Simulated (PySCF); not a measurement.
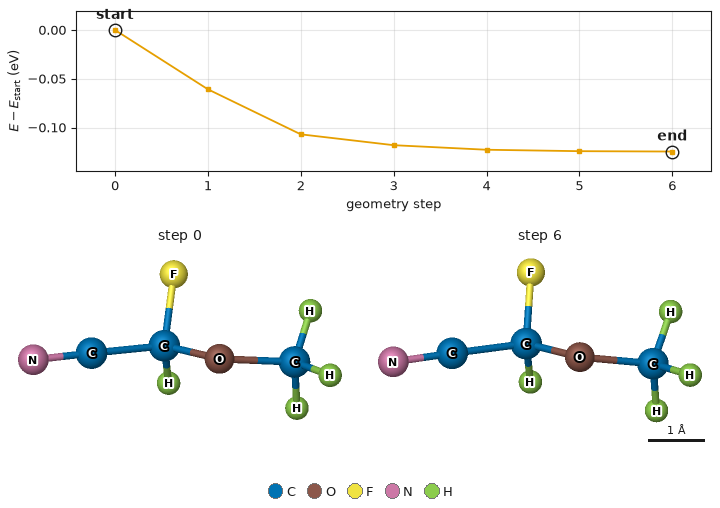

First and last geometry of a relaxation of C₃H₄FNO, with the history of the run. A ball-and-stick model, seen from a free direction.

The start comes from GFN2-xTB. Its atoms were then displaced at random by about 0.01 Å.

All numbers below come from PBE0-D3(BJ)/def2-SVP geometry optimisation, gas phase (PySCF). 

What do the curves and the structures tell?

It converged. The atom that moves furthest after the best rigid fit is the F atom (0.065 Å). By element the largest moves are F 0.065 Å, H 0.060 Å, C 0.054 Å, N 0.037 Å, O 0.034 Å. Among the contacts that change: C–H 1.066 → 1.101 Å, C–O 1.443 → 1.412 Å, C–C 1.447 → 1.477 Å, C–F 1.397 → 1.370 Å. Bond angles that change, for instance: F–C–H 103.0° → 106.3°, O–C–H 108.4° → 111.0°, O–C–F 109.3° → 111.8°. After 6 geometry steps the energy has fallen by 0.125 eV.

```
step  E − E(0), eV
   0        0.0000
   1       -0.0608
   2       -0.1070
   3       -0.1181
   4       -0.1228
   5       -0.1243
   6       -0.1246
```

The PBE0-D3(BJ)/def2-SVP geometry optimisation behind this (10 atoms in its input) took 23 s of wall time on one thread of Arm Neoverse V1, with a peak memory of 0.43 GiB. The host was shared with other jobs, which can slow a run.
